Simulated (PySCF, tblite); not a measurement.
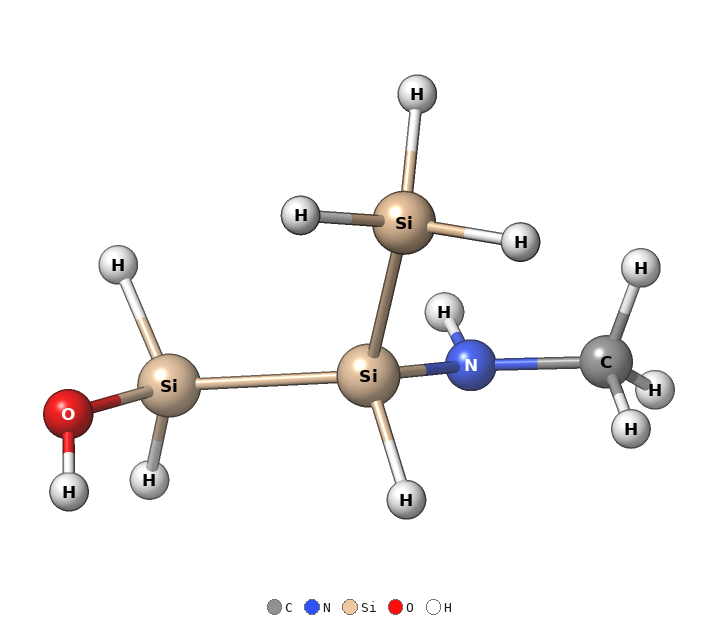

A ball-and-stick model of a molecule.

Computed geometry: GFN2-xTB optimisation. A GFN2-xTB frequency run at this geometry shows a minimum.

What does the picture show?

Formula CH11NOSi3. As SMILES it reads `CN[Si@@H]([SiH3])[SiH2]O`. It has no ring. Among its groups: Si–H bond, Si–O bond, Si–N bond. This geometry has C1 symmetry. Coordination, clear cases only: 1 C tetrahedral; 3 Si tetrahedral; 1 O bent.

More results for the same structure follow; atom numbers are the same in all pictures, views and colours differ.

### Shape

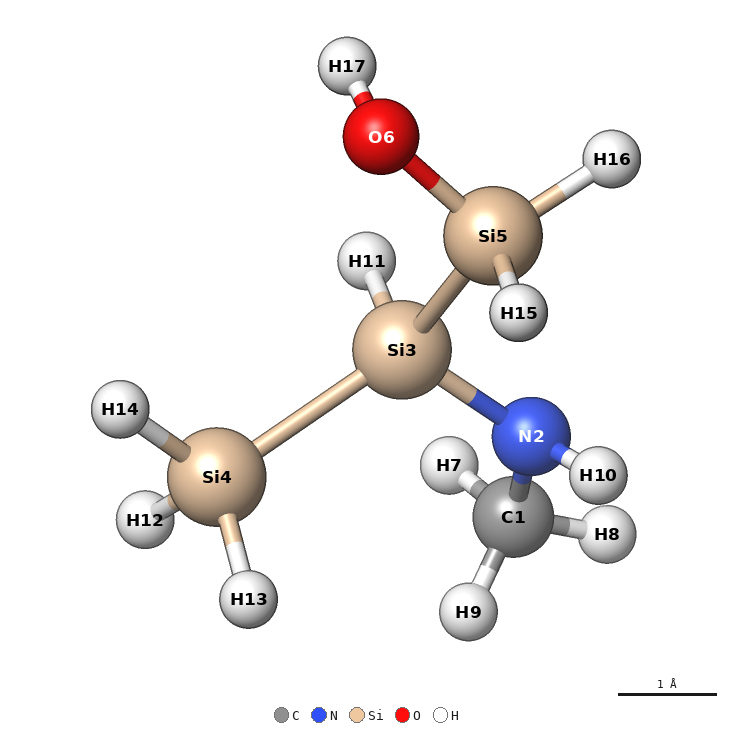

Numbered structure. A GFN2-xTB frequency run at this geometry shows a minimum.

Give the bond lengths.

| bond | length (Å) | order |
| --- | --- | --- |
| C1–N2 | 1.440 | single |
| C1–H7 | 1.088 | single |
| C1–H8 | 1.092 | single |
| C1–H9 | 1.097 | single |
| N2–Si3 | 1.731 | single |
| N2–H10 | 1.009 | single |
| Si3–Si4 | 2.335 | single |
| Si3–Si5 | 2.303 | single |
| Si3–H11 | 1.491 | single |
| Si4–H12 | 1.471 | single |
| Si4–H13 | 1.471 | single |
| Si4–H14 | 1.466 | single |
| Si5–O6 | 1.634 | single |
| Si5–H15 | 1.463 | single |
| Si5–H16 | 1.471 | single |
| O6–H17 | 0.952 | single |

### Electronic properties

A GFN2-xTB frequency run at this geometry shows a minimum. Properties computed with PBE0/pcSseg-1, gas phase (PySCF 2.14.0).

Computed properties:

- dipole moment: 1.66 D
- HOMO energy (Kohn–Sham orbital): −6.58 eV
- LUMO energy (Kohn–Sham orbital): −0.88 eV
- HOMO–LUMO gap: 5.71 eV

### NMR shielding

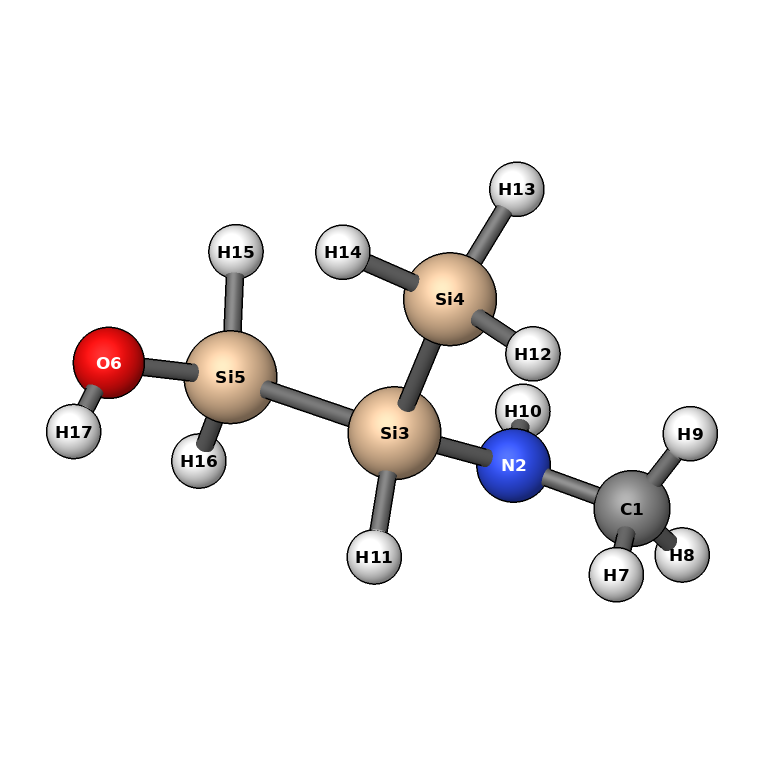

A GFN2-xTB frequency run at this geometry shows a minimum. Level of theory: GIAO PBE0/pcSseg-1 NMR shielding, non-relativistic, gas phase (PySCF 2.14.0). Principal shieldings σ11 ≤ σ22 ≤ σ33, span Ω = σ33 − σ11, skew κ = 3(σiso − σ22)/Ω.

Give the shielding tensors of the N atoms.

| atom | σ11 | σ22 | σ33 | σiso | Ω | κ |
| --- | --- | --- | --- | --- | --- | --- |
| N2 | 230.9 | 251.7 | 320.7 | 267.7 | 89.9 | 0.54 |

Shieldings and span in ppm.

### Quadrupole coupling

A GFN2-xTB frequency run at this geometry shows a minimum. Electric field gradients from the ground-state density, PBE0/pcSseg-1 (PySCF 2.14.0), non-relativistic apart from any core potentials.

Give the largest field-gradient component, the quadrupole coupling constant and the asymmetry for 14N at N2 (Q = 20.44 mb), 17O at O6 (Q = −25.6 mb), 2H at H7 (Q = 2.86 mb), 2H at H8 (Q = 2.86 mb).

```tsv
atom	V_zz (a.u.)	e²qQ/h (MHz)	η
N2	−1.050	−5.04	0.35
O6	1.550	−9.32	0.52
H7	0.308	0.207	0.07
H8	0.304	0.204	0.05
```

### Charges

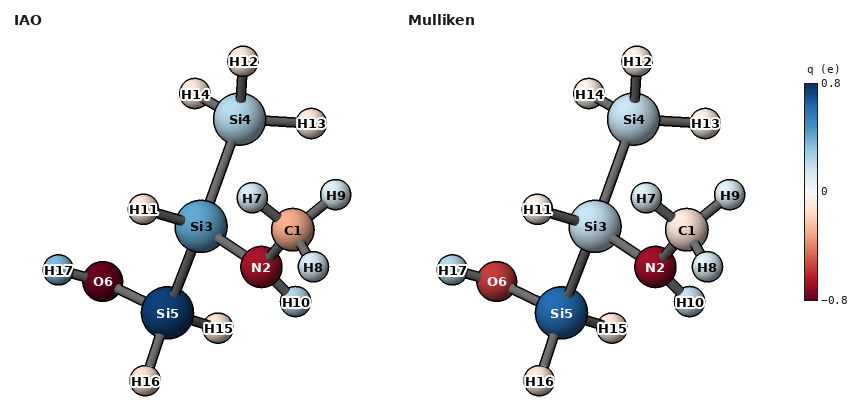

Atomic charges of one calculation by 2 schemes, on one colour scale. A GFN2-xTB frequency run at this geometry shows a minimum. Method: PBE0/pcSseg-1 (PySCF 2.14.0).

Which scheme gives the most polar picture (largest mean size of the charges)?

The IAO charges are the largest in size here.

On which atom do the schemes disagree most?

On Si3 (from 0.19 to 0.42 e); O6 (from −0.80 to −0.56 e).

List the charges (e), one line for each set of equivalent atoms.

```json
{"atom": "C1", "IAO": "−0.30", "Mulliken": "−0.10"}
{"atom": "N2", "IAO": "−0.66", "Mulliken": "−0.68"}
{"atom": "Si3", "IAO": "0.42", "Mulliken": "0.19"}
{"atom": "Si4", "IAO": "0.23", "Mulliken": "0.19"}
{"atom": "Si5", "IAO": "0.75", "Mulliken": "0.62"}
{"atom": "O6", "IAO": "−0.80", "Mulliken": "−0.56"}
{"atom": "H7", "IAO": "0.14", "Mulliken": "0.12"}
{"atom": "H8", "IAO": "0.14", "Mulliken": "0.12"}
{"atom": "H9", "IAO": "0.12", "Mulliken": "0.11"}
{"atom": "H10", "IAO": "0.25", "Mulliken": "0.20"}
{"atom": "H11", "IAO": "−0.12", "Mulliken": "−0.05"}
{"atom": "H12", "IAO": "−0.09", "Mulliken": "−0.06"}
{"atom": "H13", "IAO": "−0.10", "Mulliken": "−0.06"}
{"atom": "H14", "IAO": "−0.09", "Mulliken": "−0.06"}
{"atom": "H15", "IAO": "−0.12", "Mulliken": "−0.11"}
{"atom": "H16", "IAO": "−0.14", "Mulliken": "−0.10"}
{"atom": "H17", "IAO": "0.36", "Mulliken": "0.24"}
```

Mulliken values depend strongly on the basis set and can even reverse the polarity of a bond. The geometry is semi-empirical. Around Si such bond lengths and angles can be off by a tenth of an ångström or more and by several degrees, and values that hang on the shape move with them.

Wall-clock times with 17 atoms in the input: PBE0/pcSseg-1 NMR shielding in PySCF, 46 s, on one thread of Arm Neoverse N1. The times give a sense of scale. The hosts were shared, so the times are rough.
